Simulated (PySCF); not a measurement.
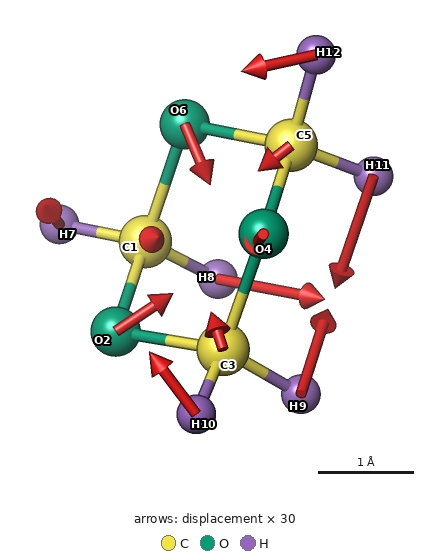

This is a relaxation of C$_{3}$H$_{6}$O$_{3}$. The starting structure is drawn; red arrows show the displacements, magnified 30 times. The two geometries are superimposed by the best rigid fit.

The picture is a ball-and-stick view, seen from a free direction.

The start comes from MMFF94s.

These are results of PySCF, PBE0-D3(BJ)/def2-SVP geometry optimisation, gas phase, not measurements. 

Atoms of which element are displaced furthest, and by how much?

Hydrogen: up to 0.047 Å, against 0.024 Å for oxygen.

Describe the change and its energy.

Over 3 geometry steps the energy falls by 0.090 eV. The largest force component goes from 1 to 0.014 eV/Å. H8 moves most after the best rigid fit: 0.047 Å. Largest moves by element: H 0.047 Å, O 0.024 Å, C 0.015 Å. Near-neighbour distances that change, for instance: C1–O2 1.416 → 1.394 Å, C1–H8 1.098 → 1.116 Å. Bond angles that change, for instance: H7–C1–H8 107.5° → 110.0°. The run took of the order of 17 core-seconds on a shared host.
